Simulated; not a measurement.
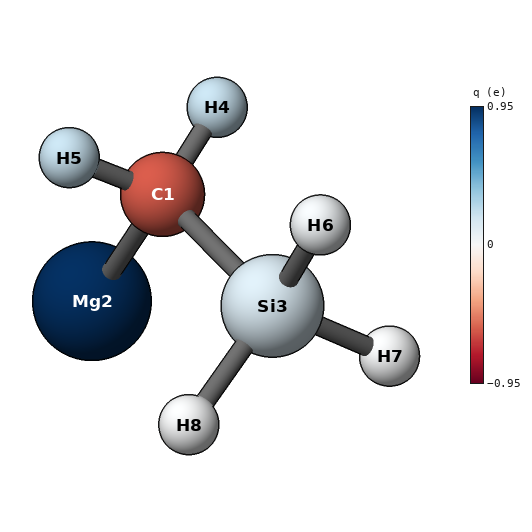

Atoms are coloured by their Mulliken charges. The species has charge +1 and is a spin singlet. The geometry was computed by an optimisation with PBE0-D4/def2-TZVP. No frequency run is at hand to confirm it as a minimum. Level of theory: RKS PBE0-D4/def2-TZVP.

List the Mulliken charges.

| atom | value (e) |
| --- | --- |
| C1 | −0.58 |
| Mg2 | 0.95 |
| Si3 | 0.15 |
| H4 | 0.22 |
| H5 | 0.22 |
| H6 | 0.03 |
| H7 | 0.01 |
| H8 | 0.01 |

Mulliken values depend strongly on the basis set and can even reverse the polarity of a bond.

Timing: the PBE0-D4/def2-TZVP run behind this (8 atoms in its input) took 14 s of wall time on 2 threads of Arm Neoverse V2. The host was shared, so the time is rough. The program was a development build.
